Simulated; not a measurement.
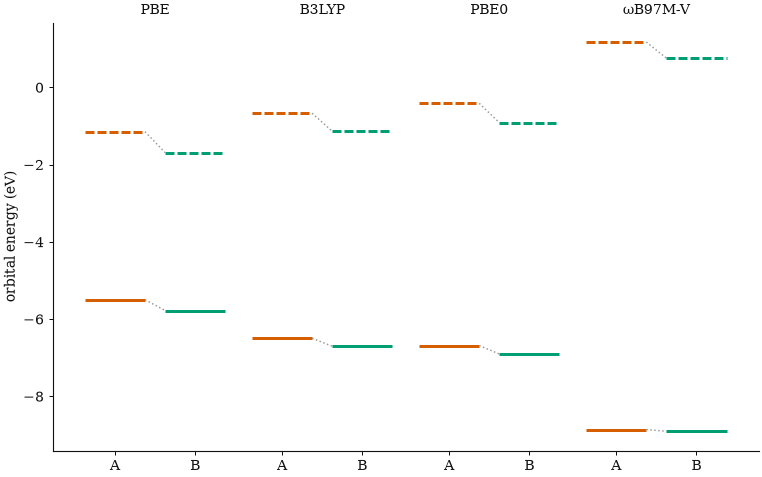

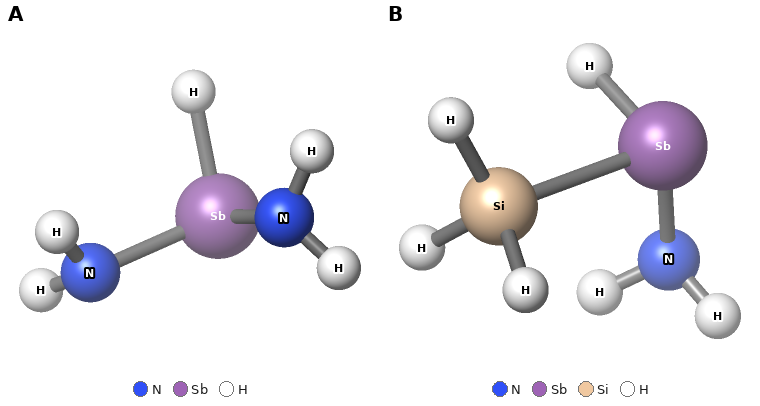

One change: A, SbN₂H₅ (SMILES [NH2][SbH][NH2]), becomes B, SiSbNH₆ (SMILES [NH2][SbH][SiH3]). NH₂ on Sb is replaced by SiH₃. HOMO (solid) and LUMO (dashed) computed in def2-TZVPP at PBE0-D4/def2-TZVP geometries, both minima by their frequencies, gas phase. Empty levels above zero depend strongly on the basis.

**What does the change do to HOMO and LUMO?**

PBE: the HOMO falls by 0.28 eV, the LUMO falls by 0.54 eV, and the separation goes from 4.35 to 4.09 eV. B3LYP: the HOMO falls by 0.21 eV, the LUMO falls by 0.47 eV, and the separation goes from 5.83 to 5.57 eV. PBE0: the HOMO falls by 0.22 eV, the LUMO falls by 0.50 eV, and the separation goes from 6.27 to 5.99 eV. ωB97M-V: the HOMO falls by 0.04 eV, the LUMO falls by 0.42 eV, and the separation goes from 10.03 to 9.66 eV.

**Do the functionals agree on the effect?**

They agree on the direction for both levels; the HOMO shift lies between −0.28 and −0.04 eV and the LUMO shift between −0.54 and −0.42 eV, while the separations themselves differ by up to 5.7 eV between functionals.

Note: core potentials past krypton; spin-orbit coupling is left out, and with Sb it can shift these values.
